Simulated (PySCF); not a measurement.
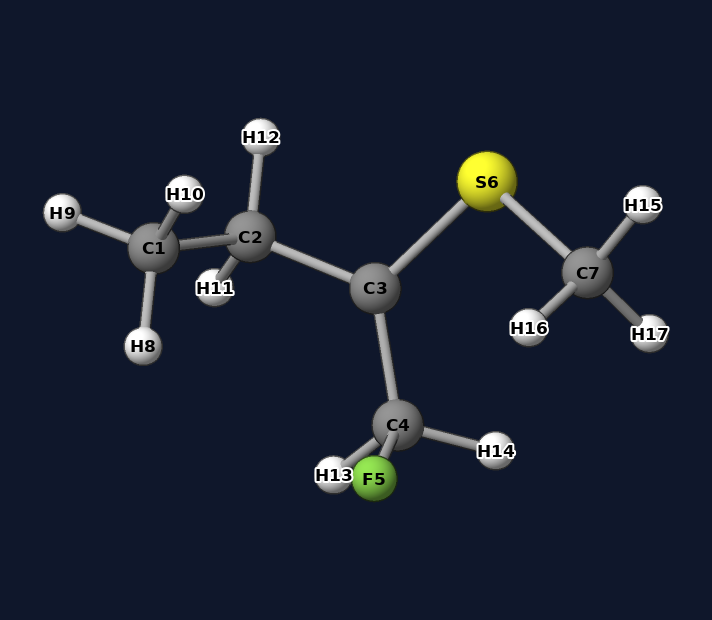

The questions are on Mulliken spin populations. The species is neutral and a spin doublet. The geometry was computed by an optimisation with GFN2-xTB. No frequency run is at hand to confirm it as a minimum. Method: UKS B3LYP, pcH-1 on C F H S, non-relativistic (PySCF 2.14.0).

> Which atom carries the largest spin population?

C3 (0.76 e).

> Which atom has the lowest spin population?

C2 (−0.06 e); a negative value comes from spin polarisation.

Give the Mulliken spin populations atom by atom.

| atom | value (e) |
| --- | --- |
| C1 | 0.04 |
| C2 | −0.06 |
| C3 | 0.76 |
| C4 | −0.01 |
| F5 | 0.04 |
| S6 | 0.17 |
| C7 | 0.00 |
| H8 | 0.00 |
| H9 | 0.01 |
| H10 | 0.00 |
| H11 | 0.01 |
| H12 | 0.01 |
| H13 | 0.00 |
| H14 | 0.01 |
| H15 | 0.00 |
| H16 | 0.01 |
| H17 | 0.00 |

Mulliken values depend strongly on the basis set.

Cost: the PySCF run behind this (17 atoms in its input) took 2.3 min on one thread of Arm Neoverse N1, with a peak memory of 1 GiB. The host was shared with other jobs, which can slow a run.
